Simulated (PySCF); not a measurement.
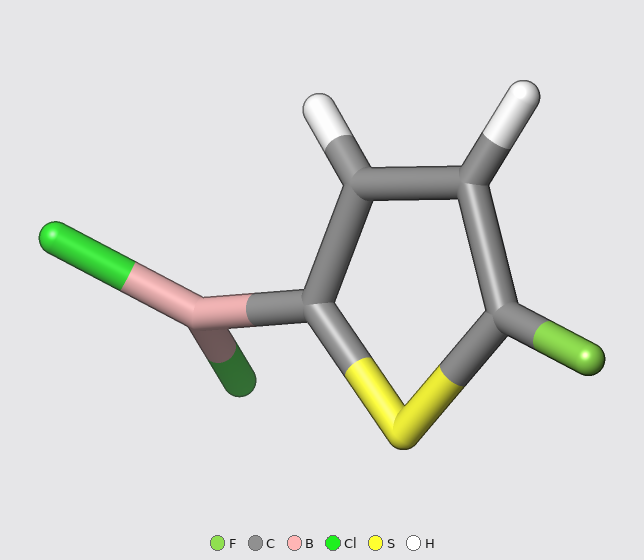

Geometry: a frame of a GFN2-xTB molecular-dynamics simulation, not a minimum. Properties computed with PBE0/pcSseg-1, gas phase (PySCF 2.14.0).

**Give the LUMO energy (Kohn–Sham orbital) at this level.**

−1.97 eV.

**Estimate the dipole moment.**

1.20 D.

**Give the HOMO energy (Kohn–Sham orbital) at this level.**

−7.05 eV.

Time and hardware: the PBE0/pcSseg-1 NMR shielding run behind this (11 atoms in its input) took 64 s on one thread (processor not recorded).
